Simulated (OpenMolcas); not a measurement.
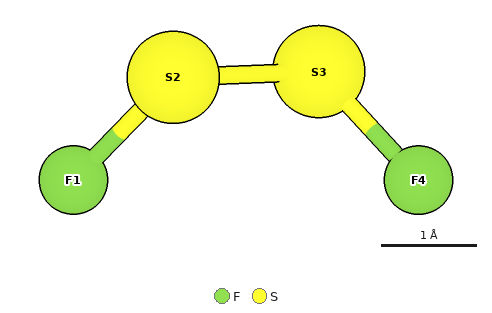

Figure 1. The structure (ball-and-stick view, seen on its broad side; atoms are numbered from 1 in the order of the input).

# Run report: S$_{2}$F$_{2}$, excited-state calculation (part 1 of 3)

The run: excited-state calculation of S$_{2}$F$_{2}$ (Difluorodisulfane). Method and program: CASPT2/ANO-R1, sfX2C (OpenMolcas 26.06).

The geometry comes from this level: PBE0-D4/def2-TZVP.

Input:
```
* F2S2 CASPT2

&GATEWAY
 COORD = input.xyz
 BASIS = ANO-R1
 GROUP = NoSym
 RICD

&SEWARD

&RASSCF
 FILEORB = $CurrDir/step2.RasOrb
 SPIN = 1
 NACTEL = 2 0 0
 INACTIVE = 24
 RAS2 = 2
 CIROOT = 3 3 1
 THRS = 1e-10 0.0001 1e-05
 ORBLISTING = Nothing
 ORBAPPEAR = Compact

&CASPT2
 RMULTISTATE = all
 IPEA = 0.25
 IMAGINARY = 0.2
```

File input.xyz:
```
4

F     -1.783750    -0.199930    -0.621590
S     -0.467670     0.764150    -0.632370
S      1.044990    -0.276390    -0.184720
F      1.206410    -0.287820     1.438680
```

Run on 1 thread of Arm Neoverse V2, 24 GiB of memory available, shared host.

Run as:
```bash
export MOLCAS_MEM=1860
pymolcas step3.input > step3.log
```

What the program printed:
```
--- Start Module: gateway ---

                                              &GATEWAY

                       available to each process: 1.9 GB of memory, 1 thread

++    Symmetry information:
      ---------------------

                    Character Table for C1

                             E
                    a        1  x, y, xy, Rz, z, xz, Ry, yz, Rx, I
--

++    Basis set information:
      ----------------------

      Basis set label: F.ANO-R...3S2P1D.

      Electronic valence basis set:
      ------------------
      Associated Effective Charge   9.000000 au
      Associated Actual Charge      9.000000 au
      Nuclear Model: Finite nucleus - Gaussian distribution
        Gaussian exponent, Xi/bohr**(-2):  5.35469E+08

      Shell  nPrim  nBasis  Cartesian Spherical Contaminant
         s      13       3        X
         p       8       2        X
         d       4       1                 X

      Basis set label: S.ANO-R...4S3P1D.

      Electronic valence basis set:
      ------------------
      Associated Effective Charge  16.000000 au
      Associated Actual Charge     16.000000 au
      Nuclear Model: Finite nucleus - Gaussian distribution
        Gaussian exponent, Xi/bohr**(-2):  4.04080E+08

      Shell  nPrim  nBasis  Cartesian Spherical Contaminant
         s      17       4        X
         p      11       3        X
         d       7       1                 X

      Basis set label: F.ANO-R...3S2P1D.

      Electronic valence basis set:
      ------------------
      Associated Effective Charge   9.000000 au
      Associated Actual Charge      9.000000 au
      Nuclear Model: Finite nucleus - Gaussian distribution
        Gaussian exponent, Xi/bohr**(-2):  5.35469E+08

      Shell  nPrim  nBasis  Cartesian Spherical Contaminant
         s      13       3        X
         p       8       2        X
         d       4       1                 X
--

++    Molecular structure info:
      -------------------------

                    ************************************************
                    **** Cartesian Coordinates / bohr, angstrom ****
                    ************************************************

     Center  Label                x              y              z                     x              y              z
        1      F1              -3.370799      -0.377813      -1.174635             -1.783750      -0.199930      -0.621590
        2      S2              -0.883768       1.444034      -1.195006             -0.467670       0.764150      -0.632370
        3      S3               1.974745      -0.522301      -0.349070              1.044990      -0.276390      -0.184720
        4      F4               2.279784      -0.543901       2.718711              1.206410      -0.287820       1.438680

                    ***************************************
                    *    InterNuclear Distances / bohr    *
                    ***************************************

               1 F1            2 S2            3 S3            4 F4
    1 F1       0.000000
    2 S2       3.082996        0.000000
    3 S3       5.410848        3.571160        0.000000
    4 F4       6.864024        5.410835        3.082985        0.000000

                    *******************************************
                    *    InterNuclear Distances / angstrom    *
                    *******************************************

               1 F1            2 S2            3 S3            4 F4
    1 F1       0.000000
    2 S2       1.631451        0.000000
    3 S3       2.863297        1.889776        0.000000
    4 F4       3.632285        2.863291        1.631446        0.000000
--

            Nuclear Potential Energy            230.12831906 au

--- Stop Module: gateway /rc=_RC_ALL_IS_WELL_ ---

--- Start Module: seward ---

                                              &SEWARD

                       available to each process: 1.9 GB of memory, 1 thread

               SEWARD will generate:
                  Multipole Moment integrals up to order  2
                  Kinetic Energy integrals
                  Nuclear Attraction integrals (finite nuclei - Gaussian type)
                  One-Electron Hamiltonian integrals
                  Velocity integrals
                  Relativistic X2C integrals
                  Orbital angular momentum around (  0.1388   0.1173  -0.1965 )
                  Velocity quadrupole around (  0.1388   0.1173  -0.1965 )
                  Atomic mean-field integrals
                  RI decomposed two-electron repulsion integrals stored Cholesky style
                   - acCD auxiliary basis
                   - CD Threshold:   1.00E-04

                   Integrals are discarded if absolute value <: 1.00E-14
                   Integral cutoff threshold is set to       <: 1.00E-16

            Nuclear Potential Energy            230.12831906 au

      Basis set specifications :
      Symmetry species         a
      Basis functions           64

--- Stop Module: seward /rc=_RC_ALL_IS_WELL_ ---
--- Module seward spent 1 second ---

--- Start Module: rasscf ---

                                              &RASSCF

                       available to each process: 1.9 GB of memory, 1 thread

      Header of the ONEINT file:
      --------------------------

      OrdInt status: non-squared

      Cartesian coordinates in angstrom:
      -----------------------------------------------------
      No.  Label        X            Y            Z
      -----------------------------------------------------
       1   F1        -1.78375000  -0.19993000  -0.62159000
       2   S2        -0.46767000   0.76415000  -0.63237000
       3   S3         1.04499000  -0.27639000  -0.18472000
       4   F4         1.20641000  -0.28782000   1.43868000
      -----------------------------------------------------
      Nuclear repulsion energy =  230.12831906

++    Wave function specifications:
      -----------------------------

      Number of closed shell electrons          48
      Number of electrons in active shells       2
      Max number of holes in RAS1 space          0
      Max nr of electrons in RAS3 space          0
      Number of inactive orbitals               24
      Number of active orbitals                  2
      Number of secondary orbitals              38
      Spin quantum number                      0.0
      State symmetry                             1
--

++    Orbital specifications:
      -----------------------

      Symmetry species                           1
                                                 a
      Frozen orbitals                            0
      Inactive orbitals                         24
      Active orbitals                            2
      RAS1 orbitals                              0
      RAS2 orbitals                              2
      RAS3 orbitals                              0
      Secondary orbitals                        38
      Deleted orbitals                           0
      Number of basis functions                 64
--

++    CI expansion specifications:
      ----------------------------

      Number of CSFs                             3
      Number of spin combinations                3
      Number of determinants                     4
      Number of root(s) required                 3
      Root chosen for geometry opt.              3
      CI roots used                              1     2     3
      weights                                0.333 0.333 0.333
      highest root included in the CI            3
      max. size of the explicit Hamiltonian      3
--

++    Optimization specifications:
      ----------------------------

      RASSCF algorithm: LK RI/DF
      Maximum number of macro iterations       200
      Maximum number of SX iterations          100
      Threshold for RASSCF energy            1.000E-10
      Threshold for max MO rotation          1.000E-04
      Threshold for max BLB element          1.000E-05
      Level shift parameter                  5.000E-01
      Make Quasi-Newton update
--

      The MO-coefficients are taken from the file:
      step2.RasOrb
      Title: RASSCF average (pseudo-natural) orbitals

      Total molecular charge    0.00

      ************************************************************************************************************************
      *                                            Wave function control section                                             *
      ************************************************************************************************************************

                                         RASSCF iterations: Energy and convergence statistics
                                         ----------------------------------------------------

          iter iter root      energy       change     param      element    value   shift minimum  type update hh:mm:ss
 Nr of preliminary CI iterations:   1
        1   1    3    0  -996.08763717    0.00E+00  -7.10E-06   22  25 1 -5.33E-06   0.26   0.00    SX    NO    0:00:00
        2   1    3    0  -996.08763717   -4.45E-10* -4.92E-06   22  25 1 -3.70E-06   0.26   0.00    SX    NO    0:00:00
        3   1    3    0  -996.08763717   -1.82E-10* -4.02E-06   22  25 1 -2.65E-06   0.26   0.00    SX    NO    0:00:00
        4   1    3    0  -996.08763717   -9.85E-11  -3.68E-06   23  25 1  2.37E-06   0.26   0.00    SX    NO    0:00:00
      Convergence after  4 iterations
        5   1    3    0  -996.08763717   -6.21E-11  -3.68E-06   23  25 1  2.14E-06   0.26   0.00    SX    NO    0:00:00

      ************************************************************************************************************************
                                                      Wave function printout:
                       occupation of active orbitals, and spin coupling of open shells (u,d: Spin up or down)
      ************************************************************************************************************************

      Note: transformation to natural orbitals
      has been made, which may change the order of the CSFs.

      printout of CI-coefficients larger than  0.05 for root  1
      energy=    -996.308076
      conf/sym  11     Coeff  Weight
             1  20   0.50443 0.25445
             2  ud  -0.73898 0.54609
             3  02   0.44661 0.19946

      printout of CI-coefficients larger than  0.05 for root  2
      energy=    -996.095605
      conf/sym  11     Coeff  Weight
             1  20  -0.70529 0.49743
             2  ud  -0.05425 0.00294
             3  02   0.70684 0.49963

      printout of CI-coefficients larger than  0.05 for root  3
      energy=    -995.859231
      conf/sym  11     Coeff  Weight
             1  20   0.49811 0.24812
             2  ud   0.67154 0.45097
             3  02   0.54856 0.30092

      Natural orbitals and occupation numbers for root  1
      sym 1:   1.995427   0.004573

      Natural orbitals and occupation numbers for root  2
      sym 1:   0.997802   1.002198

      Natural orbitals and occupation numbers for root  3
      sym 1:   0.004573   1.995427

      ************************************************************************************************************************
      *                                                    Final results                                                     *
      ************************************************************************************************************************

++    Final optimization conditions:
      ------------------------------

      Average CI energy                            -996.08763717
      RASSCF energy for state  3                   -995.85923078
      Super-CI energy                                -0.00000000
      RASSCF energy change                           -0.00000000
      Max change in MO coefficients              -3.174E-06
      Max non-diagonal density matrix element    -3.679E-06
      Maximum BLB matrix element                  2.137E-06
      (orbital pair  23,  25 in symmetry   1)
      Norm of electronic gradient            1.169E-01
--

      Final state energy(ies):
      ------------------------

::    RASSCF root number  1 Total energy:   -996.30807603
::    RASSCF root number  2 Total energy:   -996.09560470
::    RASSCF root number  3 Total energy:   -995.85923078
      Von Neumann Entropy (Root   1) =  0.02335

      Mulliken population analysis for root number:  1
      -----------------------------------------------

++    Molecular charges:
      ------------------

      Mulliken charges per centre
      ---------------------------

                F1      S2      S3      F4
      Total    9.3236 15.6493 15.7061  9.3209

      N-E     -0.3236  0.3507  0.2939 -0.3209

      Total electronic charge=   50.000000

      Total            charge=   -0.000000
--

      Expectation values of various properties for root number:  1
      -----------------------------------------------------------

++    Molecular properties:
      ---------------------

      Charge (e):
                      =   -0.0000
      Dipole Moment (debye):
      Origin of the operator (angstrom)=    0.0735    0.0621   -0.1040
                   X=  7.5103E-01               Y=  9.1618E-01               Z= -1.6996E+00           Total=  2.0718E+00
      Quadrupole Moment (debye*angstrom):
      Origin of the operator (angstrom)=    0.0735    0.0621   -0.1040
                  XX= -3.6477E+01              XY= -1.8596E+00              XZ= -1.8773E+00              YY= -3.4149E+01
                  YZ= -2.9373E-01              ZZ= -3.6931E+01
      In traceless form (debye*angstrom)
                  XX= -9.3690E-01              XY= -2.7894E+00              XZ= -2.8160E+00              YY=  2.5544E+00
                  YZ= -4.4060E-01              ZZ= -1.6175E+00
--

      LoProp population analysis for root number:  1
      -----------------------------------------------

++    LoProp analysis:
      ----------------

++    Static properties:
      ------------------

      LoProp Charges per center

                   F1       S2       S3       F4
      Nuclear      9.0000  16.0000  16.0000   9.0000
      Electronic  -9.4051 -15.5718 -15.6055  -9.4176

      Total       -0.4051   0.4282   0.3945  -0.4176
--

      Natural Bond Order analysis for root number:  1

++    Natural Bond Order analysis
      ---------------------------
      Based on LoProp computed density
      -------------------------------------------------------------------------------------
      Atom A       Atom B       Bond Order
      -------------------------------------------------------------------------------------
      NBO located      1.000 non-bonded electrons on atom F1
      NBO located      0.991 non-bonded electrons on atom F1
      NBO located      0.998 non-bonded electrons on atom S2
      NBO located      1.000 non-bonded electrons on atom S2
      NBO located      1.000 non-bonded electrons on atom S2
      NBO located      1.000 non-bonded electrons on atom S2
      NBO located      0.999 non-bonded electrons on atom S2
      NBO located      0.998 non-bonded electrons on atom S3
      NBO located      1.000 non-bonded electrons on atom S3
      NBO located      0.999 non-bonded electrons on atom S3
      NBO located      0.999 non-bonded electrons on atom S3
      NBO located      1.000 non-bonded electrons on atom S3
      NBO located      1.000 non-bonded electrons on atom F4
      NBO located      1.004 non-bonded electrons on atom F4
      NBO located      0.994 non-bonded electrons on atom F4
      The remaining   10.860 electrons are to be considered as diffuse
--

--

      Von Neumann Entropy (Root   2) =  1.00000

      Mulliken population analysis for root number:  2
      -----------------------------------------------

++    Molecular charges:
      ------------------

      Mulliken charges per centre
      ---------------------------

                F1      S2      S3      F4
      Total    9.2977 15.6975 15.6445  9.3603

      N-E     -0.2977  0.3025  0.3555 -0.3603

      Total electronic charge=   50.000000

      Total            charge=   -0.000000
--

      Expectation values of various properties for root number:  2
      -----------------------------------------------------------

++    Molecular properties:
      ---------------------

      Charge (e):
                      =   -0.0000
      Dipole Moment (debye):
      Origin of the operator (angstrom)=    0.0735    0.0621   -0.1040
                   X=  7.8923E-01               Y=  5.9665E-01               Z= -1.5172E+00           Total=  1.8112E+00
      Quadrupole Moment (debye*angstrom):
      Origin of the operator (angstrom)=    0.0735    0.0621   -0.1040
                  XX= -3.6291E+01              XY= -5.3394E-01              XZ= -2.1036E+00              YY= -3.3075E+01
                  YZ= -2.2704E-01              ZZ= -3.9667E+01
      In traceless form (debye*angstrom)
                  XX=  8.0425E-02              XY= -8.0091E-01              XZ= -3.1554E+00              YY=  4.9038E+00
                  YZ= -3.4057E-01              ZZ= -4.9842E+00
--

      LoProp population analysis for root number:  2
      -----------------------------------------------

++    LoProp analysis:
      ----------------

++    Static properties:
      ------------------

      LoProp Charges per center
```

Cost: the OpenMolcas run behind this (4 atoms in its input) took 5.7 s on one thread of Arm Neoverse V2. The machine was shared, so the time is rough.
